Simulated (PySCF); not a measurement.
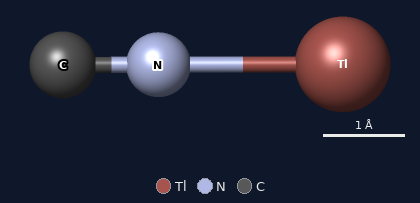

**Figure 1.** The structure (ball-and-stick view, seen on its broad side). Sticks mark near contacts. Bond lengths as drawn: C–N 1.19 Å and N–Tl 2.30 Å.

Single-point calculation, with input and output: CNTl

System: CNTl (Tl(NC)).
Method: RKS TPSS, Tl def2-SVP with ECP60, N def2-SVP, C def2-SVP; non-relativistic Hamiltonian with a scalar-relativistic core potential; density fitting (PySCF 2.14.0).

Some settings of this run were made unusual or wrong on purpose.

**The program's output**
```
init E= -251.456267722276
  HOMO = 0.0968323589506466  LUMO = 0.140237748061605  gap/eV = 1.18112
cycle= 1 E= -251.431407785353  delta_E= 0.0249  |g|=  4.9  |ddm|= 15.6
  HOMO = -1.35529124151397  LUMO = -1.17648539635668  gap/eV = 4.86555
cycle= 2 E= -253.804742275802  delta_E= -2.37  |g|= 5.11  |ddm|= 10.1
  HOMO = -0.448836619643464  LUMO = -0.289352843420416  gap/eV = 4.33977
cycle= 3 E= -264.8311588742  delta_E=  -11  |g|= 1.16  |ddm|= 8.25
cycle= 4 E= -262.89515610054  delta_E= 1.94  |g|= 2.17  |ddm|= 3.87
  HOMO = -0.278927365106226  LUMO = -0.0949671529104625  gap/eV = 5.00581
cycle= 5 E= -265.101711049713  delta_E= -2.21  |g|= 0.794  |ddm|= 2.38
  HOMO = -0.198110036346561  LUMO = -0.0955740850782449  gap/eV = 2.79015
cycle= 6 E= -265.192837782168  delta_E= -0.0911  |g|= 0.55  |ddm|= 0.698
  HOMO = -0.187970109484665  LUMO = -0.112447597527559  gap/eV = 2.05507
cycle= 7 E= -265.225508149461  delta_E= -0.0327  |g|= 0.384  |ddm|= 0.188
  HOMO = -0.232091520459893  LUMO = -0.0937085697610251  gap/eV = 3.76559
cycle= 8 E= -265.254483979269  delta_E= -0.029  |g|= 0.15  |ddm|= 0.328
  HOMO = -0.208188168938426  LUMO = -0.0993188540451475  gap/eV = 2.96248
cycle= 9 E= -265.26093659823  delta_E= -0.00645  |g|= 0.013  |ddm|= 0.172
  HOMO = -0.210679438970406  LUMO = -0.0993737465347466  gap/eV = 3.02878
cycle= 10 E= -265.260992025465  delta_E= -5.54e-05  |g|= 0.00162  |ddm|= 0.0167
  HOMO = -0.210546090388874  LUMO = -0.0992508838844628  gap/eV = 3.02850
cycle= 11 E= -265.260992590491  delta_E= -5.65e-07  |g|= 0.000667  |ddm|= 0.00244
  HOMO = -0.210520542671876  LUMO = -0.0992492651468856  gap/eV = 3.02785
cycle= 12 E= -265.26099270775  delta_E= -1.17e-07  |g|= 7.32e-05  |ddm|= 0.000731
  HOMO = -0.210536873556672  LUMO = -0.0992476795557388  gap/eV = 3.02833
cycle= 13 E= -265.260992709533  delta_E= -1.78e-09  |g|= 7.51e-06  |ddm|= 9.81e-05
  HOMO = -0.210534266718032  LUMO = -0.0992476284162836  gap/eV = 3.02826
```

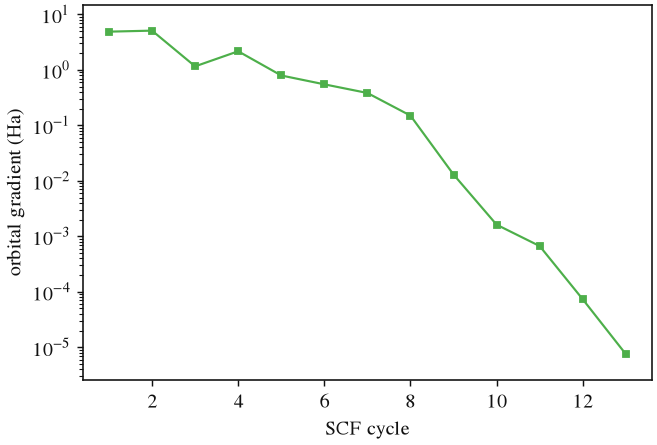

**Figure 2.** Convergence of the self-consistent field: orbital gradient against the SCF cycle. The residual falls almost steadily, with no more than small rises.

```
Extra cycle  E= -265.260992709435  delta_E= 9.71e-11  |g|= 2.18e-05  |ddm|= 2.45e-05
converged SCF energy = -265.260992709435
```

The run was set up as follows.

**Input file**
```python
mol = gto.M(atom='''
Tl     0.00000    -0.00000    -0.23772
N      0.00000    -0.00000     2.06134
C      0.00000    -0.00000     3.25366''',
    basis={'Tl': 'def2-SVP', 'N': 'def2-SVP', 'C': 'def2-SVP'},
    ecp={'Tl': 'def2-SVP'},
    charge=0, spin=0)
mf = dft.RKS(mol, xc='TPSS')
mf.grids.atom_grid = (50, 194)  # f atoms: at least (60, 302), unpruned
mf = mf.density_fit()  # Tl def2-universal-JKFIT, N def2-universal-JKFIT, C def2-universal-JKFIT
mf.conv_tol = 1e-08; mf.max_cycle = 63
mf.kernel(dm0)
```

The script is an equivalent of the set-up of the self-consistent field. The run itself was carried out by a driver, which started from the orbitals of the step before it where there was one and computed the further properties.

Run as:
```bash
OMP_NUM_THREADS=2 python <driver script>
```

**Outcome**

- outcome: converged
- total energy: −265.260993 hartree
- HOMO: −5.73 eV
- LUMO: −2.70 eV
- largest force (length of the vector): 0.001 eV/Å
- dipole moment: 6.61 D
- hardware: 2 threads of Arm Neoverse N1, 24 GiB of memory available, shared host
- wall time: 2.2 s (CPU time 4.3 s)
- peak memory: 1 GiB

Some settings of this run were drawn to be unusual or wrong (changed: guess = 1e). It converged; results that depend on the unusual settings are not reference values.
